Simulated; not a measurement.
HfSiNH8ClO3: molecular dynamics (part 1 of 3)

The run: molecular dynamics of HfSiNH8ClO3. Method and program: RHF/def2-SVP.

It belongs to a series of runs on one base structure; here: dynamics from the highest image of the converged band. Figures and captions count atoms from 1; the log counts them from 0 in places.

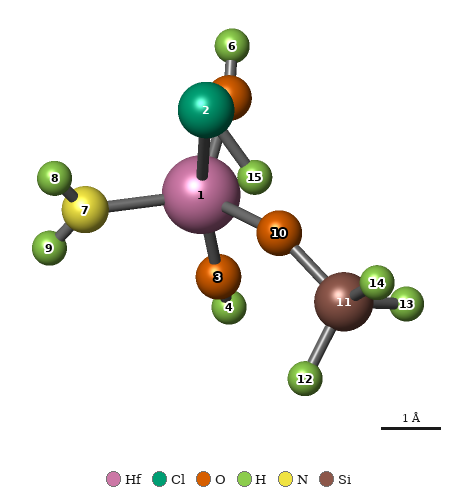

*The structure as given in the input (ball-and-stick view, seen at a tilt; atoms are numbered from 1 in the order of the input). Sticks mark near contacts.*

## Input
```yaml
crystal:
  periodic: [false, false, false]
  atoms:
    - { symbol: Hf, position_ang: [0.139236, 0.223498, -0.242429] }
    - { symbol: Cl, position_ang: [-1.279154, 0.753854, 2.315758] }
    - { symbol: O, position_ang: [1.609811, -0.045648, -1.459907] }
    - { symbol: H, position_ang: [2.20148, -0.059286, -2.188577] }
    - { symbol: O, position_ang: [-1.075031, 1.460431, -1.105693] }
    - { symbol: H, position_ang: [-1.830884, 1.931891, -1.401484] }
    - { symbol: "N", position_ang: [-0.541914, -1.693909, -0.003515] }
    - { symbol: H, position_ang: [-1.296789, -1.973479, 0.598268] }
    - { symbol: H, position_ang: [-0.19782, -2.50395, -0.488134] }
    - { symbol: O, position_ang: [1.235282, 1.007753, 1.382938] }
    - { symbol: Si, position_ang: [2.754721, 1.434814, 1.913947] }
    - { symbol: H, position_ang: [3.633655, 0.246911, 1.934579] }
    - { symbol: H, position_ang: [3.329675, 2.45304, 1.00965] }
    - { symbol: H, position_ang: [2.634836, 1.989565, 3.278736] }
    - { symbol: H, position_ang: [0.142696, 1.002814, 2.108862] }
basis:
  gaussian: { orbitals: def2-SVP }
hamiltonian:
  xc: hf
md:
  timestep: 0.5
  n_steps: 200
  ensemble: nve
  temperature: 100.0
  initial_velocities: maxwell_boltzmann
  seed: 7724
```

Machine: 4 threads of Arm Neoverse V2, 24 GiB of memory available, shared host.

Launched with:
```bash
dft run input.yaml --threads 4 --pin off --max-ram 5120MiB --backend cpu --events-out ev --progress --plain --runs-dir out
```

## Log
```
Engine: dft, aarch64-unknown-linux-gnu
Functional definition: HF
  exchange = exact_x
  correlation = 0
1701 factors; integrals over basis functions are off by at most 5.2e-4 eV
mean field evaluation 1: about -29363.9712 eV, gradient 6.7e1 eV
mean field evaluation 2: about -29364.0873 eV, gradient 6.7e1 eV
mean field evaluation 4: about -29372.6585 eV, gradient 3.8e0 eV
mean field evaluation 8: about -29372.7374 eV, gradient 3.5e-1 eV
mean field -29372.73784778 eV, -1079.4282063491 hartree, gradient 7.9e-5 eV, S^2 0.000000; 0 other end points of the search recorded, 0 dependent functions left out
the calculation of the forces begins
reference -29372.73784778 eV, -1079.4282063491 hartree; 41, 41 occupied and 123, 123 virtual orbitals, 1701 factors
md step     0: t =     0.00 fs  T =   100.0 K  F+E_penalty+E_count = -29372.73784778 eV  E_kin = 0.168038 eV  conserved = -29372.56980978 eV  (40 SCF iters)
these checks for a lower state are left out or cut short: starts, cluster_reference, orbital_swaps, neighbouring_geometries, increment
1701 factors; integrals over basis functions are off by at most 5.1e-4 eV
mean field evaluation 16: about -29372.7329 eV, gradient 1.0e0 eV
mean field -29372.73521661 eV, -1079.4281096555 hartree, gradient 9.9e-6 eV, S^2 0.000000; 0 other end points of the search recorded, 0 dependent functions left out
the calculation of the forces begins
reference -29372.73521661 eV, -1079.4281096555 hartree; 41, 41 occupied and 123, 123 virtual orbitals, 1701 factors
md step     1: t =     0.50 fs  T =    98.5 K  F+E_penalty+E_count = -29372.73521661 eV  E_kin = 0.165482 eV  conserved = -29372.56973480 eV  (41 SCF iters)
[... from here on the SCF iterations and repeated set-up lines of each step are left out, up to the last step ...]
md step     2: t =     1.00 fs  T =    94.6 K  F+E_penalty+E_count = -29372.72848613 eV  E_kin = 0.158926 eV  conserved = -29372.56955991 eV  (40 SCF iters)
md step     3: t =     1.50 fs  T =    89.8 K  F+E_penalty+E_count = -29372.72035154 eV  E_kin = 0.150972 eV  conserved = -29372.56937986 eV  (41 SCF iters)
md step     4: t =     2.00 fs  T =    85.9 K  F+E_penalty+E_count = -29372.71360303 eV  E_kin = 0.144318 eV  conserved = -29372.56928477 eV  (40 SCF iters)
md step     5: t =     2.50 fs  T =    83.6 K  F+E_penalty+E_count = -29372.70972186 eV  E_kin = 0.140406 eV  conserved = -29372.56931617 eV  (41 SCF iters)
md step     6: t =     3.00 fs  T =    82.6 K  F+E_penalty+E_count = -29372.70823252 eV  E_kin = 0.138785 eV  conserved = -29372.56944751 eV  (40 SCF iters)
md step     7: t =     3.50 fs  T =    81.8 K  F+E_penalty+E_count = -29372.70711673 eV  E_kin = 0.137519 eV  conserved = -29372.56959764 eV  (29 SCF iters)
md step     8: t =     4.00 fs  T =    80.0 K  F+E_penalty+E_count = -29372.70407740 eV  E_kin = 0.134406 eV  conserved = -29372.56967167 eV  (39 SCF iters)
md step     9: t =     4.50 fs  T =    76.4 K  F+E_penalty+E_count = -29372.69800194 eV  E_kin = 0.128388 eV  conserved = -29372.56961414 eV  (39 SCF iters)
md step    10: t =     5.00 fs  T =    71.6 K  F+E_penalty+E_count = -29372.68980291 eV  E_kin = 0.120357 eV  conserved = -29372.56944567 eV  (29 SCF iters)
md step    11: t =     5.50 fs  T =    67.1 K  F+E_penalty+E_count = -29372.68208083 eV  E_kin = 0.112823 eV  conserved = -29372.56925830 eV  (40 SCF iters)
md step    12: t =     6.00 fs  T =    64.6 K  F+E_penalty+E_count = -29372.67772450 eV  E_kin = 0.108569 eV  conserved = -29372.56915579 eV  (40 SCF iters)
md step    13: t =     6.50 fs  T =    64.9 K  F+E_penalty+E_count = -29372.67832532 eV  E_kin = 0.109140 eV  conserved = -29372.56918576 eV  (40 SCF iters)
md step    14: t =     7.00 fs  T =    67.9 K  F+E_penalty+E_count = -29372.68344988 eV  E_kin = 0.114139 eV  conserved = -29372.56931065 eV  (41 SCF iters)
md step    15: t =     7.50 fs  T =    72.5 K  F+E_penalty+E_count = -29372.69120008 eV  E_kin = 0.121758 eV  conserved = -29372.56944204 eV  (40 SCF iters)
md step    16: t =     8.00 fs  T =    77.4 K  F+E_penalty+E_count = -29372.69956366 eV  E_kin = 0.130061 eV  conserved = -29372.56950221 eV  (40 SCF iters)
md step    17: t =     8.50 fs  T =    82.2 K  F+E_penalty+E_count = -29372.70762593 eV  E_kin = 0.138159 eV  conserved = -29372.56946707 eV  (39 SCF iters)
md step    18: t =     9.00 fs  T =    87.2 K  F+E_penalty+E_count = -29372.71597113 eV  E_kin = 0.146599 eV  conserved = -29372.56937252 eV  (39 SCF iters)
md step    19: t =     9.50 fs  T =    93.3 K  F+E_penalty+E_count = -29372.72615419 eV  E_kin = 0.156860 eV  conserved = -29372.56929420 eV  (39 SCF iters)
md step    20: t =    10.00 fs  T =   101.3 K  F+E_penalty+E_count = -29372.73955210 eV  E_kin = 0.170236 eV  conserved = -29372.56931639 eV  (41 SCF iters)
md step    21: t =    10.50 fs  T =   111.0 K  F+E_penalty+E_count = -29372.75609251 eV  E_kin = 0.186592 eV  conserved = -29372.56950067 eV  (39 SCF iters)
md step    22: t =    11.00 fs  T =   121.1 K  F+E_penalty+E_count = -29372.77337147 eV  E_kin = 0.203513 eV  conserved = -29372.56985821 eV  (39 SCF iters)
md step    23: t =    11.50 fs  T =   128.7 K  F+E_penalty+E_count = -29372.78658886 eV  E_kin = 0.216259 eV  conserved = -29372.57032993 eV  (39 SCF iters)
md step    24: t =    12.00 fs  T =   130.2 K  F+E_penalty+E_count = -29372.78958454 eV  E_kin = 0.218809 eV  conserved = -29372.57077532 eV  (39 SCF iters)
md step    25: t =    12.50 fs  T =   122.7 K  F+E_penalty+E_count = -29372.77709191 eV  E_kin = 0.206118 eV  conserved = -29372.57097353 eV  (39 SCF iters)
md step    26: t =    13.00 fs  T =   105.5 K  F+E_penalty+E_count = -29372.74804477 eV  E_kin = 0.177362 eV  conserved = -29372.57068298 eV  (39 SCF iters)
md step    27: t =    13.50 fs  T =    82.8 K  F+E_penalty+E_count = -29372.70887720 eV  E_kin = 0.139052 eV  conserved = -29372.56982501 eV  (39 SCF iters)
md step    28: t =    14.00 fs  T =    62.7 K  F+E_penalty+E_count = -29372.67405536 eV  E_kin = 0.105316 eV  conserved = -29372.56873911 eV  (39 SCF iters)
md step    29: t =    14.50 fs  T =    55.0 K  F+E_penalty+E_count = -29372.66052540 eV  E_kin = 0.092380 eV  conserved = -29372.56814523 eV  (41 SCF iters)
md step    30: t =    15.00 fs  T =    64.7 K  F+E_penalty+E_count = -29372.67719937 eV  E_kin = 0.108649 eV  conserved = -29372.56855051 eV  (40 SCF iters)
md step    31: t =    15.50 fs  T =    88.2 K  F+E_penalty+E_count = -29372.71789471 eV  E_kin = 0.148209 eV  conserved = -29372.56968543 eV  (40 SCF iters)
md step    32: t =    16.00 fs  T =   115.7 K  F+E_penalty+E_count = -29372.76523132 eV  E_kin = 0.194454 eV  conserved = -29372.57077719 eV  (39 SCF iters)
md step    33: t =    16.50 fs  T =   137.1 K  F+E_penalty+E_count = -29372.80174987 eV  E_kin = 0.230462 eV  conserved = -29372.57128790 eV  (39 SCF iters)
md step    34: t =    17.00 fs  T =   146.9 K  F+E_penalty+E_count = -29372.81811259 eV  E_kin = 0.246911 eV  conserved = -29372.57120168 eV  (39 SCF iters)
md step    35: t =    17.50 fs  T =   144.7 K  F+E_penalty+E_count = -29372.81394208 eV  E_kin = 0.243154 eV  conserved = -29372.57078808 eV  (39 SCF iters)
md step    36: t =    18.00 fs  T =   133.2 K  F+E_penalty+E_count = -29372.79421681 eV  E_kin = 0.223908 eV  conserved = -29372.57030891 eV  (39 SCF iters)
md step    37: t =    18.50 fs  T =   116.4 K  F+E_penalty+E_count = -29372.76542304 eV  E_kin = 0.195520 eV  conserved = -29372.56990332 eV  (40 SCF iters)
md step    38: t =    19.00 fs  T =    97.4 K  F+E_penalty+E_count = -29372.73335013 eV  E_kin = 0.163747 eV  conserved = -29372.56960274 eV  (40 SCF iters)
md step    39: t =    19.50 fs  T =    79.2 K  F+E_penalty+E_count = -29372.70247083 eV  E_kin = 0.133088 eV  conserved = -29372.56938297 eV  (39 SCF iters)
md step    40: t =    20.00 fs  T =    63.7 K  F+E_penalty+E_count = -29372.67617282 eV  E_kin = 0.106958 eV  conserved = -29372.56921462 eV  (40 SCF iters)
md step    41: t =    20.50 fs  T =    52.4 K  F+E_penalty+E_count = -29372.65710253 eV  E_kin = 0.088009 eV  conserved = -29372.56909341 eV  (42 SCF iters)
md step    42: t =    21.00 fs  T =    46.5 K  F+E_penalty+E_count = -29372.64716699 eV  E_kin = 0.078128 eV  conserved = -29372.56903949 eV  (40 SCF iters)
md step    43: t =    21.50 fs  T =    46.5 K  F+E_penalty+E_count = -29372.64721423 eV  E_kin = 0.078148 eV  conserved = -29372.56906575 eV  (41 SCF iters)
md step    44: t =    22.00 fs  T =    52.2 K  F+E_penalty+E_count = -29372.65684761 eV  E_kin = 0.087697 eV  conserved = -29372.56915014 eV  (40 SCF iters)
md step    45: t =    22.50 fs  T =    62.8 K  F+E_penalty+E_count = -29372.67476733 eV  E_kin = 0.105520 eV  conserved = -29372.56924782 eV  (40 SCF iters)
md step    46: t =    23.00 fs  T =    77.4 K  F+E_penalty+E_count = -29372.69944889 eV  E_kin = 0.130111 eV  conserved = -29372.56933788 eV  (41 SCF iters)
md step    47: t =    23.50 fs  T =    95.2 K  F+E_penalty+E_count = -29372.72947672 eV  E_kin = 0.160019 eV  conserved = -29372.56945822 eV  (39 SCF iters)
md step    48: t =    24.00 fs  T =   115.1 K  F+E_penalty+E_count = -29372.76302581 eV  E_kin = 0.193333 eV  conserved = -29372.56969310 eV  (39 SCF iters)
md step    49: t =    24.50 fs  T =   134.8 K  F+E_penalty+E_count = -29372.79667943 eV  E_kin = 0.226561 eV  conserved = -29372.57011807 eV  (39 SCF iters)
md step    50: t =    25.00 fs  T =   151.0 K  F+E_penalty+E_count = -29372.82442565 eV  E_kin = 0.253702 eV  conserved = -29372.57072318 eV  (40 SCF iters)
md step    51: t =    25.50 fs  T =   158.7 K  F+E_penalty+E_count = -29372.83799121 eV  E_kin = 0.266653 eV  conserved = -29372.57133816 eV  (39 SCF iters)
md step    52: t =    26.00 fs  T =   153.5 K  F+E_penalty+E_count = -29372.82958035 eV  E_kin = 0.257973 eV  conserved = -29372.57160729 eV  (39 SCF iters)
md step    53: t =    26.50 fs  T =   134.5 K  F+E_penalty+E_count = -29372.79718474 eV  E_kin = 0.226056 eV  conserved = -29372.57112881 eV  (39 SCF iters)
md step    54: t =    27.00 fs  T =   107.3 K  F+E_penalty+E_count = -29372.75009651 eV  E_kin = 0.180248 eV  conserved = -29372.56984878 eV  (39 SCF iters)
md step    55: t =    27.50 fs  T =    83.6 K  F+E_penalty+E_count = -29372.70890384 eV  E_kin = 0.140479 eV  conserved = -29372.56842507 eV  (40 SCF iters)
md step    56: t =    28.00 fs  T =    75.9 K  F+E_penalty+E_count = -29372.69538133 eV  E_kin = 0.127492 eV  conserved = -29372.56788915 eV  (41 SCF iters)
md step    57: t =    28.50 fs  T =    88.7 K  F+E_penalty+E_count = -29372.71766004 eV  E_kin = 0.149033 eV  conserved = -29372.56862752 eV  (40 SCF iters)
md step    58: t =    29.00 fs  T =   115.9 K  F+E_penalty+E_count = -29372.76466805 eV  E_kin = 0.194687 eV  conserved = -29372.56998136 eV  (39 SCF iters)
md step    59: t =    29.50 fs  T =   145.4 K  F+E_penalty+E_count = -29372.81528751 eV  E_kin = 0.244260 eV  conserved = -29372.57102758 eV  (39 SCF iters)
md step    60: t =    30.00 fs  T =   166.9 K  F+E_penalty+E_count = -29372.85187795 eV  E_kin = 0.280511 eV  conserved = -29372.57136672 eV  (38 SCF iters)
md step    61: t =    30.50 fs  T =   176.0 K  F+E_penalty+E_count = -29372.86695084 eV  E_kin = 0.295828 eV  conserved = -29372.57112303 eV  (38 SCF iters)
md step    62: t =    31.00 fs  T =   173.5 K  F+E_penalty+E_count = -29372.86213301 eV  E_kin = 0.291542 eV  conserved = -29372.57059076 eV  (38 SCF iters)
md step    63: t =    31.50 fs  T =   163.1 K  F+E_penalty+E_count = -29372.84409289 eV  E_kin = 0.274076 eV  conserved = -29372.57001662 eV  (41 SCF iters)
md step    64: t =    32.00 fs  T =   149.5 K  F+E_penalty+E_count = -29372.82075425 eV  E_kin = 0.251196 eV  conserved = -29372.56955835 eV  (39 SCF iters)
md step    65: t =    32.50 fs  T =   136.5 K  F+E_penalty+E_count = -29372.79869715 eV  E_kin = 0.229401 eV  conserved = -29372.56929646 eV  (39 SCF iters)
md step    66: t =    33.00 fs  T =   126.5 K  F+E_penalty+E_count = -29372.78173706 eV  E_kin = 0.212496 eV  conserved = -29372.56924082 eV  (39 SCF iters)
md step    67: t =    33.50 fs  T =   119.8 K  F+E_penalty+E_count = -29372.77064311 eV  E_kin = 0.201308 eV  conserved = -29372.56933522 eV  (41 SCF iters)
md step    68: t =    34.00 fs  T =   115.7 K  F+E_penalty+E_count = -29372.76393589 eV  E_kin = 0.194460 eV  conserved = -29372.56947586 eV  (41 SCF iters)
md step    69: t =    34.50 fs  T =   113.0 K  F+E_penalty+E_count = -29372.75946130 eV  E_kin = 0.189912 eV  conserved = -29372.56954919 eV  (41 SCF iters)
md step    70: t =    35.00 fs  T =   111.1 K  F+E_penalty+E_count = -29372.75612409 eV  E_kin = 0.186642 eV  conserved = -29372.56948190 eV  (39 SCF iters)
md step    71: t =    35.50 fs  T =   110.5 K  F+E_penalty+E_count = -29372.75499989 eV  E_kin = 0.185720 eV  conserved = -29372.56928027 eV  (30 SCF iters)
md step    72: t =    36.00 fs  T =   113.2 K  F+E_penalty+E_count = -29372.75921578 eV  E_kin = 0.190180 eV  conserved = -29372.56903599 eV  (30 SCF iters)
md step    73: t =    36.50 fs  T =   121.2 K  F+E_penalty+E_count = -29372.77253855 eV  E_kin = 0.203657 eV  conserved = -29372.56888189 eV  (29 SCF iters)
md step    74: t =    37.00 fs  T =   135.9 K  F+E_penalty+E_count = -29372.79735758 eV  E_kin = 0.228436 eV  conserved = -29372.56892159 eV  (39 SCF iters)
md step    75: t =    37.50 fs  T =   157.1 K  F+E_penalty+E_count = -29372.83313565 eV  E_kin = 0.263949 eV  conserved = -29372.56918632 eV  (40 SCF iters)
md step    76: t =    38.00 fs  T =   182.3 K  F+E_penalty+E_count = -29372.87598252 eV  E_kin = 0.306326 eV  conserved = -29372.56965646 eV  (40 SCF iters)
md step    77: t =    38.50 fs  T =   207.5 K  F+E_penalty+E_count = -29372.91907268 eV  E_kin = 0.348761 eV  conserved = -29372.57031185 eV  (39 SCF iters)
md step    78: t =    39.00 fs  T =   227.4 K  F+E_penalty+E_count = -29372.95321194 eV  E_kin = 0.382088 eV  conserved = -29372.57112409 eV  (38 SCF iters)
md step    79: t =    39.50 fs  T =   235.5 K  F+E_penalty+E_count = -29372.96769610 eV  E_kin = 0.395768 eV  conserved = -29372.57192813 eV  (38 SCF iters)
md step    80: t =    40.00 fs  T =   226.7 K  F+E_penalty+E_count = -29372.95325070 eV  E_kin = 0.381002 eV  conserved = -29372.57224897 eV  (38 SCF iters)
md step    81: t =    40.50 fs  T =   201.0 K  F+E_penalty+E_count = -29372.90915580 eV  E_kin = 0.337744 eV  conserved = -29372.57141159 eV  (39 SCF iters)
md step    82: t =    41.00 fs  T =   168.3 K  F+E_penalty+E_count = -29372.85214942 eV  E_kin = 0.282820 eV  conserved = -29372.56932944 eV  (39 SCF iters)
md step    83: t =    41.50 fs  T =   147.7 K  F+E_penalty+E_count = -29372.81566261 eV  E_kin = 0.248273 eV  conserved = -29372.56738979 eV  (40 SCF iters)
md step    84: t =    42.00 fs  T =   155.4 K  F+E_penalty+E_count = -29372.82871374 eV  E_kin = 0.261183 eV  conserved = -29372.56753067 eV  (41 SCF iters)
md step    85: t =    42.50 fs  T =   190.0 K  F+E_penalty+E_count = -29372.88898907 eV  E_kin = 0.319213 eV  conserved = -29372.56977642 eV  (42 SCF iters)
md step    86: t =    43.00 fs  T =   232.5 K  F+E_penalty+E_count = -29372.96280271 eV  E_kin = 0.390699 eV  conserved = -29372.57210331 eV  (40 SCF iters)
md step    87: t =    43.50 fs  T =   262.2 K  F+E_penalty+E_count = -29373.01349256 eV  E_kin = 0.440554 eV  conserved = -29372.57293872 eV  (39 SCF iters)
md step    88: t =    44.00 fs  T =   269.4 K  F+E_penalty+E_count = -29373.02506466 eV  E_kin = 0.452713 eV  conserved = -29372.57235172 eV  (38 SCF iters)
md step    89: t =    44.50 fs  T =   257.0 K  F+E_penalty+E_count = -29373.00309119 eV  E_kin = 0.431895 eV  conserved = -29372.57119664 eV  (39 SCF iters)
md step    90: t =    45.00 fs  T =   233.8 K  F+E_penalty+E_count = -29372.96305168 eV  E_kin = 0.392900 eV  conserved = -29372.57015126 eV  (38 SCF iters)
md step    91: t =    45.50 fs  T =   208.6 K  F+E_penalty+E_count = -29372.92005410 eV  E_kin = 0.350596 eV  conserved = -29372.56945853 eV  (39 SCF iters)
md step    92: t =    46.00 fs  T =   187.8 K  F+E_penalty+E_count = -29372.88460671 eV  E_kin = 0.315532 eV  conserved = -29372.56907425 eV  (39 SCF iters)
md step    93: t =    46.50 fs  T =   174.9 K  F+E_penalty+E_count = -29372.86279494 eV  E_kin = 0.293925 eV  conserved = -29372.56887040 eV  (40 SCF iters)
md step    94: t =    47.00 fs  T =   172.1 K  F+E_penalty+E_count = -29372.85794139 eV  E_kin = 0.289179 eV  conserved = -29372.56876212 eV  (40 SCF iters)
md step    95: t =    47.50 fs  T =   180.3 K  F+E_penalty+E_count = -29372.87177564 eV  E_kin = 0.303022 eV  conserved = -29372.56875320 eV  (40 SCF iters)
md step    96: t =    48.00 fs  T =   199.6 K  F+E_penalty+E_count = -29372.90434981 eV  E_kin = 0.335417 eV  conserved = -29372.56893260 eV  (39 SCF iters)
md step    97: t =    48.50 fs  T =   228.1 K  F+E_penalty+E_count = -29372.95273336 eV  E_kin = 0.383289 eV  conserved = -29372.56944409 eV  (40 SCF iters)
md step    98: t =    49.00 fs  T =   261.0 K  F+E_penalty+E_count = -29373.00900400 eV  E_kin = 0.438585 eV  conserved = -29372.57041916 eV  (40 SCF iters)
md step    99: t =    49.50 fs  T =   289.7 K  F+E_penalty+E_count = -29373.05866950 eV  E_kin = 0.486839 eV  conserved = -29372.57183068 eV  (40 SCF iters)
md step   100: t =    50.00 fs  T =   302.7 K  F+E_penalty+E_count = -29373.08182421 eV  E_kin = 0.508584 eV  conserved = -29372.57324047 eV  (40 SCF iters)
md step   101: t =    50.50 fs  T =   289.8 K  F+E_penalty+E_count = -29373.06058663 eV  E_kin = 0.486965 eV  conserved = -29372.57362199 eV  (39 SCF iters)
md step   102: t =    51.00 fs  T =   251.5 K  F+E_penalty+E_count = -29372.99444200 eV  E_kin = 0.422571 eV  conserved = -29372.57187070 eV  (39 SCF iters)
md step   103: t =    51.50 fs  T =   205.9 K  F+E_penalty+E_count = -29372.91447921 eV  E_kin = 0.346025 eV  conserved = -29372.56845392 eV  (39 SCF iters)
md step   104: t =    52.00 fs  T =   182.8 K  F+E_penalty+E_count = -29372.87343741 eV  E_kin = 0.307156 eV  conserved = -29372.56628126 eV  (39 SCF iters)
```

Cost: the run behind this (15 atoms in its input) took 7.2 min of wall time on 4 threads of Arm Neoverse V2. The machine was shared with other jobs. The program was a development build.
